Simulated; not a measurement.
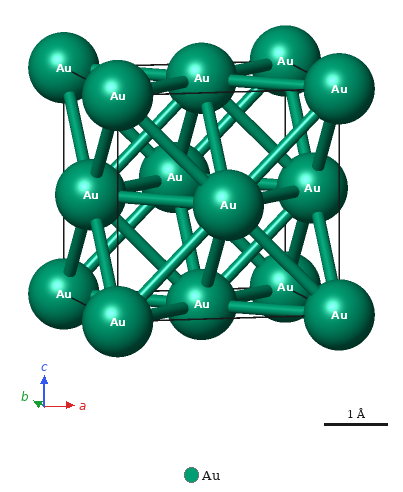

Figure 1. The structure (ball-and-stick view of the cell 4 times as large as that of the calculation, set on its symmetry axes, seen slightly off an axis). Near neighbours in the crystal (not all of them lie inside the picture): Au has 12 Au at 2.60 Å.

# Single-point calculation of Au

System: Au (Fm-3m, 1 atom in the cell).
Method: DFT, PBE, PAW with the program's default frozen-core files, scalar-relativistic, no spin polarisation.

Its volume is 0.69 times that of the source entry. It belongs to a series of runs on one base structure; here: volume scaled by 0.688, to set the pressure.

The input
```yaml
crystal:
  lattice:
    - [0.0, 1.8352867595, 1.8352867595]
    - [1.8352867595, 0.0, 1.8352867595]
    - [1.8352867595, 1.8352867595, 0.0]
  atoms:
    - { symbol: Au, position: [0.0, 0.0, 0.0] }
kpoints:
  mp_grid: { grid: [18, 18, 18] }
scf:
  occupations: { method: fermi_dirac, width: 0.1 }
hamiltonian:
  xc: pbe
  pseudopotentials: { kind: paw }
output:
  forces: true
  stress: true
  eigenvalues: true
```

Command:
```bash
dft run input.yaml --threads 1 --pin off --max-ram 3584MiB --backend cpu --events-out ev --progress --plain --runs-dir out
```

Log
```
Engine: dft, aarch64-unknown-linux-gnu
Pseudopotentials: kind: paw
Pseudopotential: Au, paw, valence charge 19, recommended cutoff 420 eV (normal), Au.paw
Functional definition: PBE
  parameter kappa = 0.804
  parameter beta = 0.06672455060314922
  exchange = pbe_x(kappa = kappa, mu = beta*pi^2/3)
  correlation = pbe_c(beta = beta)
Crystal: 1 atoms, lattice volume = 12.364 Å³
Basis set: ecut = 420 eV, 259 PW (Γ), exchange–correlation on 36×36×36 points (8 copies of the dense FFT grid, shifted against one another)
Bands: 14, of which v1, the nominal top of the filled ones, is band 10 counted from 1 (9 counted from 0)
Symmetry: 48 space group operations
Space group: Fm-3m (ITA 225), of the structure as read, at distance tolerance 2.3e-5 Å
k-points: 195 of 5832
Non-local potential: Au, projectors of the file, l = 0: 3, l = 1: 2, l = 2: 2, l = 3: 1
PAW form: soft (Blöchl's): semilocal exchange-correlation on the pseudo side does not see the compensation charge
PAW one-centre angular grid: Au, 590 points (default); XC on 64 Gauss nodes
Initial density: superposition of atomic densities (neutral atoms: chi_scale 0, normalization atom), corrected by the library's trained network
Initial wavefunctions: pseudopotential atomic-orbital guess
Functional: x = pbe(κ = 0.804, μ = 0.2195149727645171), c = pbe(β = 0.06672455060314922)
SCF iter   1: F=—  HF=-13147.554259 eV  |F-HF|=—  |Δ(HF+E_count)|=         —  Δρ=5.82e-3  dr2=3.51e-3  ethr=1.77e-3  ⟨swp⟩=5.0  Hψ=13814  notcnv=0
preconditioner: auto → none  [metal: Δε(μ)=0.011 eV  Ē_g=19.860 eV  σ=0.100 eV  W_gap=0.03  n_scr=0 (ndim 8)  ℏωp=35.0 eV  f_vac=0.000  D(μ)=0.29/eV (n_scr^D=0)]
SCF iter   2: F=—  HF=-13147.552712 eV  |F-HF|=—  |Δ(HF+E_count)|=   1.55e-3  Δρ=1.37e-3  dr2=6.33e-5  ethr=1.85e-5  ⟨swp⟩=2.5  Hψ=5229  notcnv=0
SCF iter   3: F=—  HF=-13147.552737 eV  |F-HF|=—  |Δ(HF+E_count)|=   2.42e-5  Δρ=6.44e-4  dr2=1.30e-5  ethr=3.33e-7  ⟨swp⟩=2.2  Hψ=4632  notcnv=0
SCF iter   4: F=—  HF=-13147.552754 eV  |F-HF|=—  |Δ(HF+E_count)|=   1.70e-5  Δρ=1.04e-4  dr2=3.17e-7  ethr=6.86e-8  ⟨swp⟩=2.3  Hψ=4265  notcnv=0
iter 5 did not close the SCF: its close was put off for the readings that it lacked (scf_convergence_deferred on its scf_iter line)
SCF iter   5: F=-13147.552754 eV  HF=-13147.552754 eV  |F-HF|=2.07e-9  |Δ(HF+E_count)|=   6.28e-7  Δρ=8.32e-6  dr2=2.66e-9  ethr=1.67e-9  ⟨swp⟩=2.0  Hψ=4444  notcnv=0
SCF iter   6: F=-13147.552754 eV  HF=-13147.552754 eV  |F-HF|=1.82e-12  |Δ(HF+E_count)|=   2.48e-9  Δρ=5.52e-7  dr2=1.15e-11  ethr=1.40e-11  ⟨swp⟩=1.8  Hψ=8523  notcnv=0
SCF 1 converged in 6 iterations: F = -13147.552754 eV  dr2 = 1.15e-11
  greatest PAW one-centre occupation: 1.000 electrons in one spin orbital (limit 2), on the Au atom at site 0 (counted from 0), in its partial waves of l = 0
SCF converged after 6 iterations
Free energy (F): -13147.552754 eV
Harris-Foulkes:  -13147.552754 eV  (|F-HF|=1.82e-12)
Internal energy: -13147.543569 eV  (E = F + TS)
E sigma→0 (E₀):  -13147.548162 eV
Entropy (-TS):   -0.009185 eV (-9.185 meV/atom)
Fermi energy:    31.509019 eV
--- Per-component energies (eV) ---
  E_band       = -38.325149
  E_kinetic    = 617.713586
  E_local      = -1219.262113  (includes V_loc(G=0)·N_el)
  E_nonlocal   = 74.636446
  E_hartree    = 566.457614
  E_xc         = -232.832174
  E_vxc        = -281.869120  (∫ρ·V_xc dr)
  E_paw        = -9707.713945  (= ΣΔE_a)
  E_vpaw       = -362.460592  (= ΣTr[D̂ρ^β])
  E_aug_tail   = 0.001474  (compensation charges beyond the density's cutoff)
  E_ewald      = -3246.544457
  E_smearing   = -0.009185  (= −TS)
  E_closure    = -0.000000  (closes the sum)
  Σ components = -13147.552754   (vs F -13147.552754, Δ=0.00e0)
--- Forces (eV/Å), atoms counted from 1 ---
  atom   1  Au     0.00000000     0.00000000    -0.00000000
  max |Σ_I F_I| component: 6.57e-32 eV/Å
--- Stress (GPa, compression-positive) ---
      152.313986       0.000000       0.000000
        0.000000     152.313986      -0.000000
       -0.000000       0.000000     152.313986
  P = ⅓ Tr σ = 152.3140 GPa (1523.140 kbar)
--- Band table (eV; the first three rows and the last of 195) ---
  k-point 0: bands = ["-75.6358", "-26.8182", "-26.8182", "-26.8182", "17.4196", "24.2886", "24.2886", "24.2886", "26.9272", "26.9272", "44.6124", "50.4735", "50.4735", "50.4735"]
  k-point 1: bands = ["-75.6340", "-26.8418", "-26.8215", "-26.8215", "17.5682", "24.2204", "24.3497", "24.3497", "26.8907", "26.8907", "44.8525", "49.7601", "50.7092", "50.7092"]
  k-point 2: bands = ["-75.6287", "-26.9092", "-26.8309", "-26.8309", "17.9972", "24.0489", "24.5095", "24.5095", "26.8126", "26.8126", "45.5133", "48.2785", "51.3981", "51.3981"]
  k-point 194: bands = ["-75.5544", "-27.3548", "-27.2800", "-27.1062", "21.9458", "22.9195", "24.0396", "26.5868", "29.6130", "37.9964", "38.0875", "39.6179", "43.1014", "55.8472"]
```

Summary

- outcome: converged
- space group (tolerance 0.01 Å): Fm-3m (225)
- electrons treated: 19
- free energy: −13147.5528 eV
- Fermi energy: 31.509 eV
- pressure: 152.31 GPa
- largest force (length of the vector): under 0.001 eV/Å
- hardware: 1 thread of Arm Neoverse V2, 112 GiB of memory available, shared host
- wall time: 1.6 s
- peak memory: 0.28 GiB

Notes

Spin–orbit coupling is left out, which matters for Au. The cell is under a pressure of 152 GPa at this level, so it is not at its equilibrium volume.
